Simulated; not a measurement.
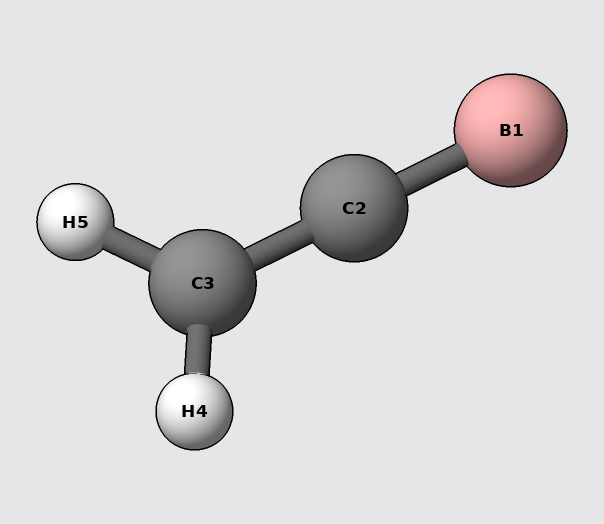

The questions are on Mulliken charges. State: neutral, doublet. Computed geometry: PBE-D4/def2-SVP optimisation. No frequency run is at hand to confirm it as a minimum. Level of theory: UKS PBE-D4/def2-SVP.

Question: Which atom carries the highest charge (most positive or least negative)?

Answer: H4, H5 (0.08 e).

Question: And the lowest?

Answer: B1 (−0.20 e).

List the Mulliken charges.

```json
{"atom": "B1", "value (e)": "−0.20"}
{"atom": "C2", "value (e)": "0.06"}
{"atom": "C3", "value (e)": "−0.01"}
{"atom": "H4", "value (e)": "0.08"}
{"atom": "H5", "value (e)": "0.08"}
```

Mulliken values depend strongly on the basis set and can even reverse the polarity of a bond.

Run time: the run behind this (5 atoms in its input) took 16 s on 2 threads of Intel Xeon Platinum 8488C. The host was shared with other jobs. The program was a development build.
